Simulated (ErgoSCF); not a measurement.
**One shape, several levels: BHF2 (SMILES FBF)**

We compute a comparison of 6 runs (HF/def2-SVP, HF/6-31+G*, B3LYP/6-31G*, BP86/pcseg-1, PBE0/def2-SVP, CAM-B3LYP/cc-pVTZ) of BHF2. 

The results are computed with ErgoSCF 3.8.

**1. Starting point**

BHF2: 4 atoms, total charge 0, spin state singlet. SMILES: `FBF`. Geometry: relaxed at PBE0-D4/def2-TZVP.

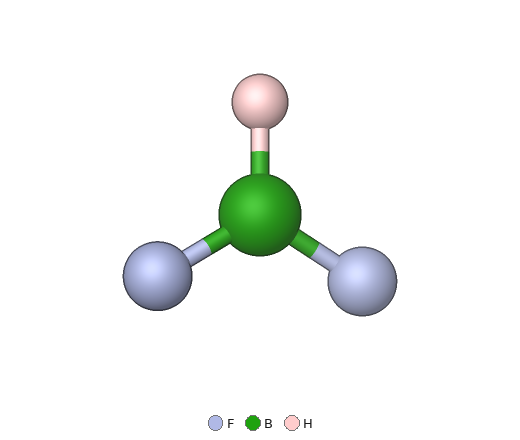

The structure, seen from a chosen angle (fluorine light blue, boron green, hydrogen pink).

**2. A single-point energy at HF/def2-SVP (run 1)**

Input file run.inp:

```
set_nthreads(1)
molecule_inline
F      2.18131087     0.86341587    -0.68389188
B     -0.00359048    -0.05858151     0.04762110
F     -2.07000600     0.99909820    -0.82940080
H     -0.10771439    -1.80393256     1.46567158
EOF
basis = "def2-SVP"
tmpdir = "."
charge = 0
scf.output_mulliken_pop = 1
scf.max_number_of_iterations = 120
scf.use_diagonalization = 1
run "HF"
```

The basis set def2-SVP is read from a file made from the Basis Set Exchange's data (not shown).

The run is started by

```bash
$ ergo run.inp
```

The program printed:

```text
[...]
INSC SCF_general constructor, number of basis functions: 47
[...]
INSC Energy   1 =        -98.53036308255
[...]
INDE E_LUMO =          0.13444377474
[...]
INSC Energy  15 =       -224.08368038816  ( diff     -0.000000000055763 )
[...]
RESC CONVERGED after  15 iterations.
RESC FINAL ENERGY:       -224.08368038816
[...]
INSC SCF: dipole_moment_x [atomic units] =      -0.02063307
INSC SCF: dipole_moment_y [atomic units] =      -0.34130738
INSC SCF: dipole_moment_z [atomic units] =       0.27733912
[...]
```

It took 4.2 s on 1 thread of Arm Neoverse V2, shared host.

**3. The energy at HF/6-31+G(d) (spherical functions) (run 2)**

Input file geom.xyz:

```xyz
4
BF2H
F      1.154300     0.456900    -0.361900
B     -0.001900    -0.031000     0.025200
F     -1.095400     0.528700    -0.438900
H     -0.057000    -0.954600     0.775600
```

Input file job.ego:

```
# BF2H, HF
set_nthreads("env")
scf.max_number_of_iterations = 120
basis = "6-31+G*"
scf.use_diagonalization = 1
spin_polarization = 0
scf.output_mulliken_pop = 1
tmpdir = "."
molecule "geom.xyz"
run "HF"
```

The basis set 6-31+G* is read from a file made from the Basis Set Exchange's data (not shown).

The run is started by

```bash
$ ergo job.ego
```

The program printed:

```text
[...]
INSC SCF_general constructor, number of basis functions: 56
[...]
INSC Energy   1 =        -96.16436558985
[...]
INDE E_LUMO =          0.06121150244
[...]
INSC Energy  16 =       -224.26849843379  ( diff     -0.000000000001648 )
[...]
RESC CONVERGED after  16 iterations.
RESC FINAL ENERGY:       -224.26849843379
[...]
INSC SCF: dipole_moment_x [atomic units] =      -0.02185835
INSC SCF: dipole_moment_y [atomic units] =      -0.36176089
INSC SCF: dipole_moment_z [atomic units] =       0.29395685
[...]
```

It took 6.6 s on 1 thread of Arm Neoverse V2, shared host.

**4. The energy at B3LYP/6-31G(d) (spherical functions) (run 3)**

Input file ergo.in:

```
set_nthreads(1)
XC.sparse_mode = 0
scf.max_number_of_iterations = 120
basis = "6-31G*"
XC.radint = 1e-11
scf.use_diagonalization = 1
tmpdir = "."
XC.angint = 41
scf.output_mulliken_pop = 1
molecule_inline Angstrom
F      1.154300     0.456900    -0.361900
B     -0.001900    -0.031000     0.025200
F     -1.095400     0.528700    -0.438900
H     -0.057000    -0.954600     0.775600
EOF
run "B3LYP-G"
```

The basis set 6-31G* is read from a file made from the Basis Set Exchange's data (not shown).

The run is started by

```bash
$ ergo ergo.in
```

The program printed:

```text
[...]
INDF Weighted mixed functional:
[...]
INSC Energy   1 =       -112.14754214551
[...]
INDE E_LUMO =          0.00324774433
[...]
INSC Energy  22 =       -225.24215739837  ( diff     -0.000000000000227 )
[...]
RESC CONVERGED after  22 iterations.
RESC FINAL ENERGY:       -225.24215739837
[...]
INSC SCF: dipole_moment_x [atomic units] =      -0.01238650
INSC SCF: dipole_moment_y [atomic units] =      -0.20382277
INSC SCF: dipole_moment_z [atomic units] =       0.16562546
[...]
```

It took 7.8 s on 1 thread of Arm Neoverse V2, shared host.

Runs 4 to 5 aren't shown in full; the table further down has their settings and results.

**5. A single-point energy at CAM-B3LYP/cc-pVTZ (run 6)**

Input file run.inp:

```
# BF2H, Camb3lyp
set_nthreads("env")
molecule_inline
F      2.18131087     0.86341587    -0.68389188
B     -0.00359048    -0.05858151     0.04762110
F     -2.07000600     0.99909820    -0.82940080
H     -0.10771439    -1.80393256     1.46567158
EOF
scf.output_mulliken_pop = 1
spin_polarization = 0
tmpdir = "."
basis = "cc-pVTZ"
scf.use_diagonalization = 1
scf.max_number_of_iterations = 120
XC.sparse_mode = 0
XC.angint = 41
XC.radint = 1e-11
run "Camb3lyp"
```

The basis set cc-pVTZ is read from a file made from the Basis Set Exchange's data (not shown).

The run is started by

```bash
$ ergo < run.inp
```

The program printed:

```text
[...]
INSC SCF_general constructor, number of basis functions: 104
[...]
INSC Energy   1 =        -48.12907487724
[...]
INDE E_LUMO =          0.03086548536
[...]
INSC Energy  14 =       -225.28045331997  ( diff     -0.000000000001080 )
[...]
RESC CONVERGED after  14 iterations.
RESC FINAL ENERGY:       -225.28045331997
[...]
INSC SCF: dipole_moment_x [atomic units] =      -0.01636812
INSC SCF: dipole_moment_y [atomic units] =      -0.27034919
INSC SCF: dipole_moment_z [atomic units] =       0.21967783
[...]
```

Wall time 1.7 min (1 thread of Arm Neoverse V2, shared host).

**6. All runs side by side**

```tsv
run	level	integration grid	radint	energy (Eh)	dipole moment (D)	wall time
1	HF/def2-SVP	–	–	-224.083680	1.12	4.2 s
2	HF/6-31+G* (spherical functions)	–	–	-224.268498	1.19	6.6 s
3	B3LYP/6-31G* (spherical functions)	Turbo	1e-11	-225.242157	0.67	7.8 s
4	BP86/pcseg-1	Turbo	1e-11	-225.195851	0.77	4.2 s
5	PBE0/def2-SVP	Turbo	1e-11	-224.846355	0.81	5.7 s
6	CAM-B3LYP/cc-pVTZ	Turbo	1e-11	-225.280453	0.89	1.7 min
```

**7. Results**

```
            quantity          value
 run 6: total energy  -225.28045 Eh
run 6: dipole moment         0.89 D
```

In words: The dipole moment (its size) runs from 0.67 D (B3LYP/6-31G*) to 1.19 D (HF/6-31+G*). The two ends differ in method and basis. Totals of different functionals can't be ranked against each other. All runs together took 2.2 min, the longest 1.7 min.
